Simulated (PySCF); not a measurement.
As⁻: atomic calculation

- system: As⁻, configuration 1s2 2s2 2p6 3s2 3p6 3d10 4s2 4p4, multiplicity 3.
- method: unrestricted PBE0, def2-QZVPPD, non-relativistic, point nucleus (PySCF)

## Input
```python
from pyscf import gto, scf, dft, mp, cc
import basis_set_exchange as bse
mol = gto.M(atom="As 0 0 0", charge=-1, spin=2, symmetry="D2h",
            basis=gto.basis.parse(bse.get_basis("def2-QZVPPD", elements=["As"], fmt="nwchem")))
mf = dft.UKS(mol, xc="PBE0")
mf.irrep_nelec = {'Ag': (6, 6), 'B1g': (1, 1), 'B2g': (1, 1), 'B3g': (1, 1), 'B1u': (3, 2), 'B2u': (3, 3), 'B3u': (3, 2)}
mf.kernel()
```

The script is an equivalent of what the driver set up; the driver started from orbitals of its own, so the log can be shorter than this script's would be, and it computed the properties (radii, ⟨L²⟩, response) afterwards. It held the occupations shell by shell, which the script's counts by irreducible representation don't always enforce.

Hardware: 1 CPU thread, shared host.

## The program's output (extracts)
```
damping factor = 0
level_shift factor = 0
DIIS = <class 'pyscf.scf.diis.CDIIS'>
diis_start_cycle = 1
diis_space = 10
diis_damp = 0
SCF conv_tol = 1e-09
SCF conv_tol_grad = None
number electrons alpha = 18  beta = 16
XC functionals = PBE0
    C. Adamo and V. Barone.,  J. Chem. Phys. 110, 6158 (1999)
    M. Ernzerhof and G. E. Scuseria.,  J. Chem. Phys. 110, 5029 (1999)
cycle= 1 E= -2235.61035185442  delta_E= -0.012  |g|= 0.102  |ddm|= 0.155
cycle= 2 E= -2235.61049381463  delta_E= -0.000142  |g|= 0.0975  |ddm|= 0.0526
cycle= 3 E= -2235.61132471816  delta_E= -0.000831  |g|= 0.0065  |ddm|= 0.0231
cycle= 4 E= -2235.61134018266  delta_E= -1.55e-05  |g|= 0.00177  |ddm|= 0.00977
cycle= 5 E= -2235.61134283829  delta_E= -2.66e-06  |g|= 0.000228  |ddm|= 0.00382
cycle= 6 E= -2235.61134298406  delta_E= -1.46e-07  |g|= 4.11e-05  |ddm|= 0.00131
cycle= 7 E= -2235.61134298813  delta_E= -4.07e-09  |g|= 4.3e-06  |ddm|= 0.00023
cycle= 8 E= -2235.61134298816  delta_E= -2.5e-11  |g|= 5.5e-07  |ddm|= 1.56e-05
converged SCF energy = -2235.61134298816  <S^2> = 2.0048133  2S+1 = 3.0032072
```

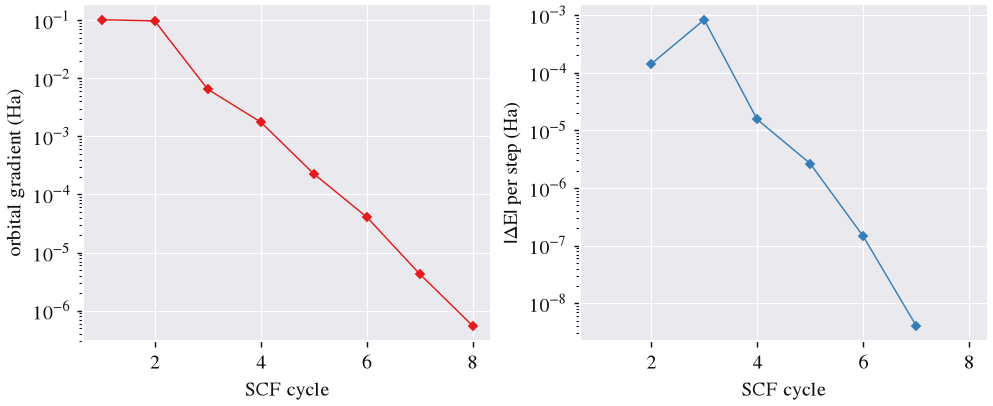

Figure 1. Convergence: orbital gradient and change of the energy from step to step (the smallest changes aren't drawn) against the SCF cycle. The residual falls almost steadily, with no more than small rises or pauses. It goes from 0.10 to 5.5×10⁻⁷ in 8 steps.

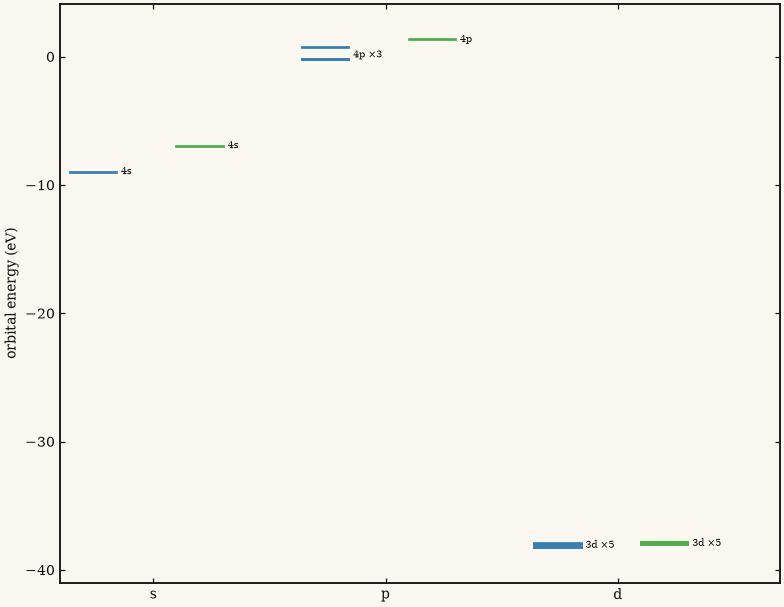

Figure 2. Orbital energies of the mean field, from the top down to −38.2 eV, by angular momentum, α spin at the left of each column and β at the right; ×n counts the orbitals under one label. The highest filled orbital is 4p β at 1.34 eV, the lowest empty one p β at 3.51 eV. A filled level above zero isn't a property of the atom (see the remarks).

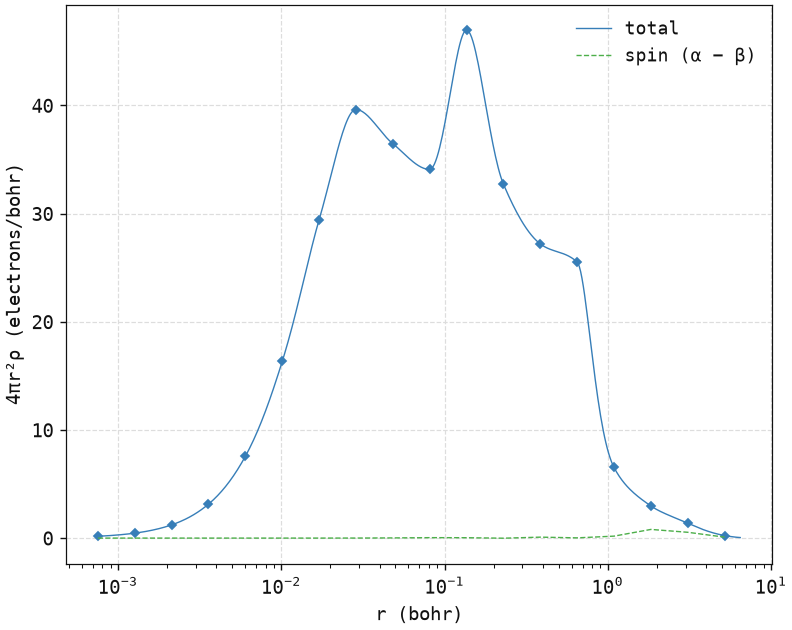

Figure 3. Spherically averaged radial density 4πr²ρ of the mean field and its spin part; markers are the stored points, which are sparse, and the line is a monotone interpolation between them. The largest stored value is 47.0 electrons/bohr at r = 0.14 bohr. Root-mean-square radii of the shells: 2s 0.224, 3s 0.652, 3p 0.673, 3d 0.755, 4s 2.21, 4p 3.09 bohr. That of 4p is set by the basis, since the level lies above zero.

## Results in brief

| quantity | value |
| --- | --- |
| outcome | converged; a filled orbital lies above zero |
| total energy | −2235.6113 hartree |
| kinetic energy | 2232.4148 hartree |
| ⟨S²⟩ | 2.005 |
| ⟨L²⟩ | 2.03 |
| SCF iterations | 8 |
| CPU time | 2.2 s (integrals apart) |

## Remarks

The highest filled orbital (4p, 1.34 eV) lies above zero. That is common for anions, where the functional's self-interaction leaves the outer electrons unbound; only the finite basis holds them, so such levels depend on it.
